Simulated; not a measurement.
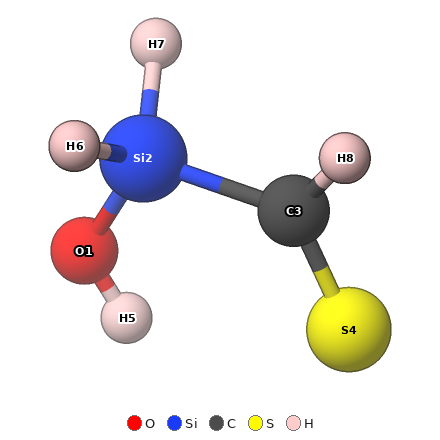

The system is CH4OSSi, SMILES O[SiH2]C=S; the picture shows the reference structure. First axis: dihedral H5–O1–Si2–C3. Second axis: dihedral O1–Si2–C3–S4. Nothing is relaxed (all other coordinates rigid). The grid has 18 × 18 points. Energies are in meV, from the lowest grid point. Theory: RHF/def2-TZVP.

Its coordinates:

```json
{"atom": "O", "x (Å)": "-1.4181", "y (Å)": "0.9609", "z (Å)": "0.0681"}
{"atom": "Si", "x (Å)": "0.1833", "y (Å)": "0.7556", "z (Å)": "0.1076"}
{"atom": "C", "x (Å)": "0.5967", "y (Å)": "-1.0795", "z (Å)": "-0.1336"}
{"atom": "S", "x (Å)": "-0.5203", "y (Å)": "-2.2085", "z (Å)": "-0.3384"}
{"atom": "H", "x (Å)": "-1.9703", "y (Å)": "0.2072", "z (Å)": "-0.0597"}
{"atom": "H", "x (Å)": "0.7421", "y (Å)": "1.1771", "z (Å)": "1.4035"}
{"atom": "H", "x (Å)": "0.8431", "y (Å)": "1.5124", "z (Å)": "-0.9699"}
{"atom": "H", "x (Å)": "1.6357", "y (Å)": "-1.3822", "z (Å)": "-0.1333"}
```

Range: dihedral H5–O1–Si2–C3 from −180 to 160°; dihedral O1–Si2–C3–S4 from −180 to 160°.

**Predict the map.**

The lowest grid point is at dihedral H5–O1–Si2–C3 = 0°, dihedral O1–Si2–C3–S4 = 0°. There are further wells near dihedral H5–O1–Si2–C3 = 80°, dihedral O1–Si2–C3–S4 = −120° (90 meV above the lowest at that grid point); dihedral H5–O1–Si2–C3 = −80°, dihedral O1–Si2–C3–S4 = 120° (90 meV above the lowest at that grid point). The highest grid point, dihedral H5–O1–Si2–C3 = 140°, dihedral O1–Si2–C3–S4 = 60°, lies 173 meV above the lowest. On the interpolated surface the easiest way out of the lowest well to the well at about dihedral H5–O1–Si2–C3 = 80°, dihedral O1–Si2–C3–S4 = −130° passes a barrier of about 99.4 meV. Round the minimum the valley is strongly tilted: raising dihedral H5–O1–Si2–C3 shifts the best value of dihedral O1–Si2–C3–S4 downwards (coupling k₁₂/√(k₁₁k₂₂) about 0.6).

```tsv
dihedral O1–Si2–C3–S4 ↓, dihedral H5–O1–Si2–C3 →	−160	−120	−80	−40	0	40	80	120	160
160	95	95	97	127	158	137	105	96	94
120	110	103	90	111	148	141	117	109	108
80	148	133	104	109	149	160	154	156	153
40	158	133	88	56	89	130	153	171	170
0	150	137	97	38	0	38	96	137	150
−40	170	171	153	130	89	56	88	133	158
−80	153	156	155	160	149	109	104	133	148
−120	108	109	117	141	148	110	90	103	110
−160	94	96	106	137	158	127	96	95	95
```

The table holds every second grid line.

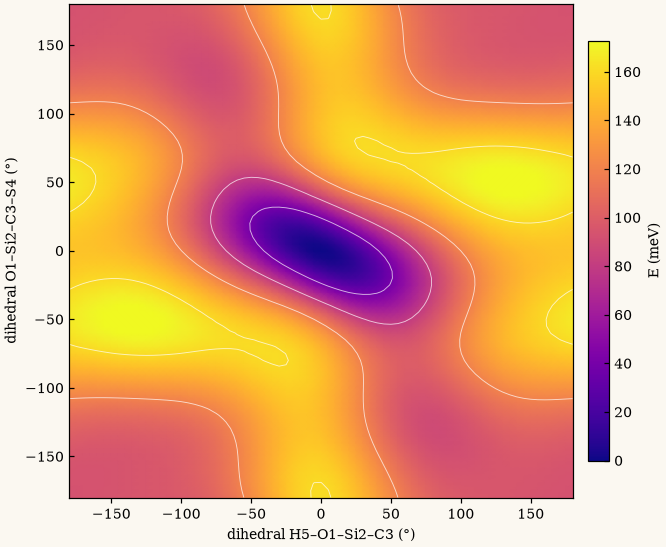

The picture shows a smooth colour map with a few white contour lines. Between grid points the surface is interpolated.

Each point was launched as `dft run input.yaml --threads 1 --pin off --max-ram 2560MiB --backend cpu --events-out ev --progress --plain --runs-dir out`. Time for the 324 points that were run: 23 min on 1 thread of Arm Neoverse V2 (shared host).
